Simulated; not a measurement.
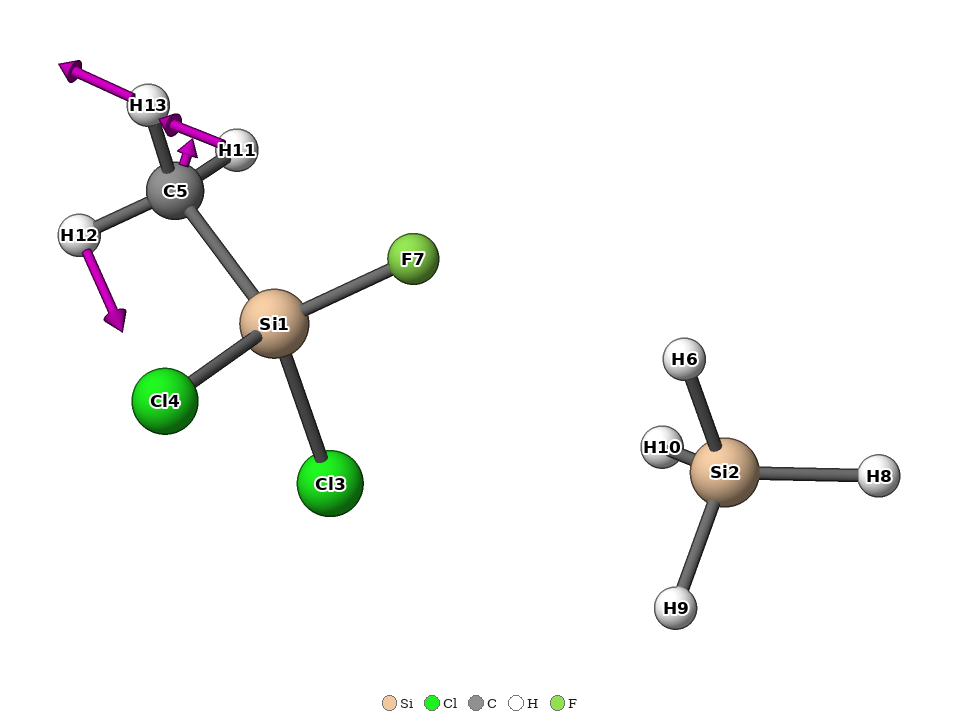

The arrows show one normal mode. Harmonic vibrations computed with RKS PBE0-D4/def2-TZVP at a stationary point of the same level.

Q: At what wavenumber does it lie?

A: 802 cm⁻¹; it is mode 16 of 33 counted from the lowest.

Time and hardware: the PBE0-D4/def2-TZVP vibrational analysis behind this took 2.9 min of wall time on one NVIDIA H100 GPU, with 4 threads of AMD EPYC 7R13. Shared host and GPU; development build.
